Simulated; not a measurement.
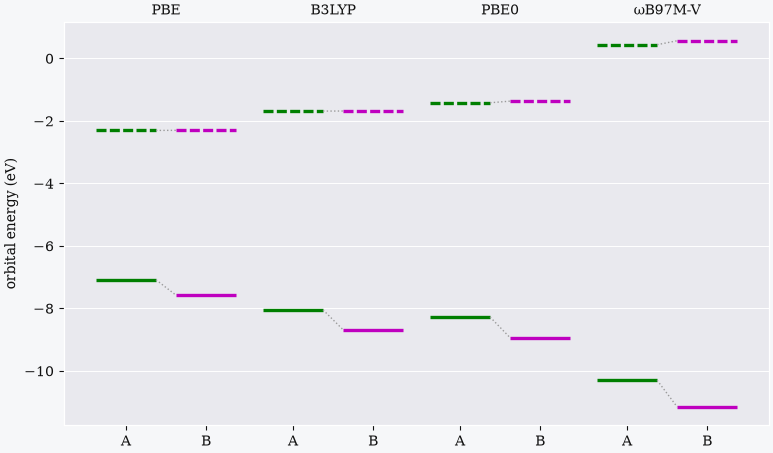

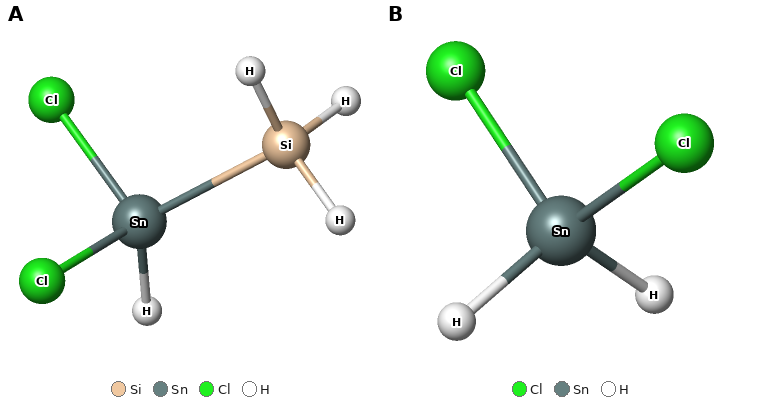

One change: A, SnSiH₄Cl₂ (SMILES [SiH3][SnH]([Cl])[Cl]), becomes B, SnH₂Cl₂ (SMILES [Cl][SnH2][Cl]). SiH₃ on Sn is replaced by H. HOMO (solid) and LUMO (dashed) computed in def2-TZVPP at PBE0-D4/def2-TZVP geometries, both minima by their frequencies, gas phase. Empty levels above zero depend strongly on the basis.

**What does the change do to HOMO and LUMO?**

PBE: the HOMO falls by 0.49 eV, the LUMO hardly moves, and the separation goes from 4.78 to 5.28 eV. B3LYP: the HOMO falls by 0.64 eV, the LUMO hardly moves, and the separation goes from 6.36 to 7.00 eV. PBE0: the HOMO falls by 0.66 eV, the LUMO rises by 0.05 eV, and the separation goes from 6.86 to 7.57 eV. ωB97M-V: the HOMO falls by 0.85 eV, the LUMO rises by 0.13 eV, and the separation goes from 10.74 to 11.72 eV.

**Do the functionals agree on the effect?**

They agree on the direction for both levels; the HOMO shift lies between −0.85 and −0.49 eV and the LUMO shift between 0.00 and 0.13 eV, while the separations themselves differ by up to 6.4 eV between functionals.

Note: core potentials past krypton; spin-orbit coupling is left out, and with Sn it can shift these values.
